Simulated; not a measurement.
# Transmission over the surface Brillouin zone: Σ11(113) grain boundary in fcc Cu with N (interstitial)

Electrons pass Σ11(113) grain boundary in fcc Cu with N (interstitial) along the stacking direction (PBE). Each point is one wave vector in the plane, which is kept on the way through; one spin is counted, at the Fermi level. The mesh has 16 × 16 points. The cell repeats in the plane, so there is one such atom to every 22 Å².

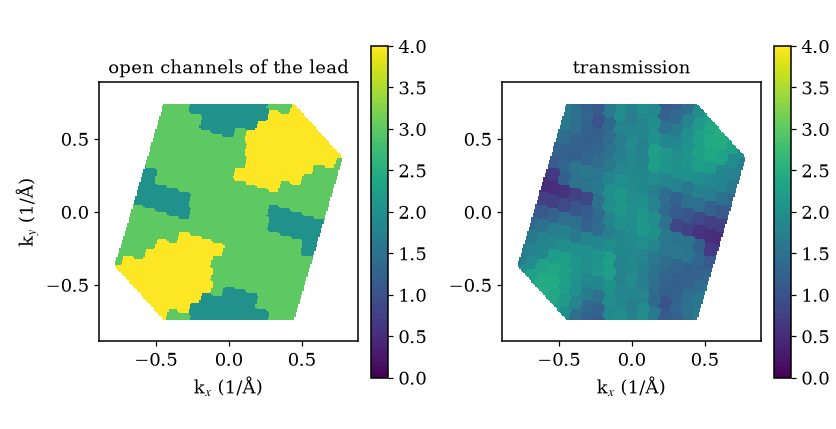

Averaged over the zone the lead offers 3.10 channels a cell and 1.6 pass, 53 %.

Unless a measurement is named, the values are calculated.

Run time: 1.9 h on 4 threads of Arm Neoverse V1, shared host (SCF and transmission, PBE, Cu80N, 81 atoms, k-mesh 6×6×1, cutoff 420 eV).
